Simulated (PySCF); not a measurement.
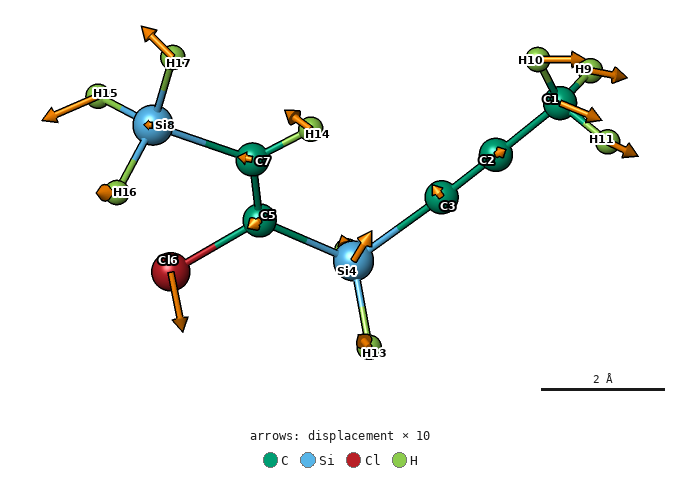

This is a relaxation of C5H9ClSi2. The starting structure is drawn; orange arrows show the displacements, 10 times their true length. The two geometries are superimposed by the best rigid fit.

Style: ball-and-stick. Shown from a free direction.

The start comes from GFN2-xTB. Its atoms were then displaced at random by about 0.01 Å.

Computed with PBE0-D3(BJ)/def2-SVP geometry optimisation, gas phase in PySCF. 

**Describe the change and its energy.**

The largest moves after the best rigid fit, 0.10 Å, are those of Cl and H atoms. Largest moves by element: Cl 0.10 Å, H 0.10 Å, C 0.08 Å, Si 0.06 Å. Among the contacts that change: Cl–Si 3.215 → 3.300 Å, C–Si 1.880 → 1.823 Å, H–Si 1.462 → 1.494 Å, C–H 1.072 → 1.101 Å. Among the angles between lasting bonds that change: Cl–C–C 117.5° → 120.4°, C–Si–H 107.9° → 110.8°, H–Si–H 111.8° → 109.0°. The energy falls by 3.83 kcal/mol in 7 geometry steps.

Run time: the PBE0-D3(BJ)/def2-SVP geometry optimisation behind this (17 atoms in its input) took 1.9 min of wall time on one thread of Arm Neoverse V2, with a peak memory of 0.69 GiB. The host was shared, so the time is rough.
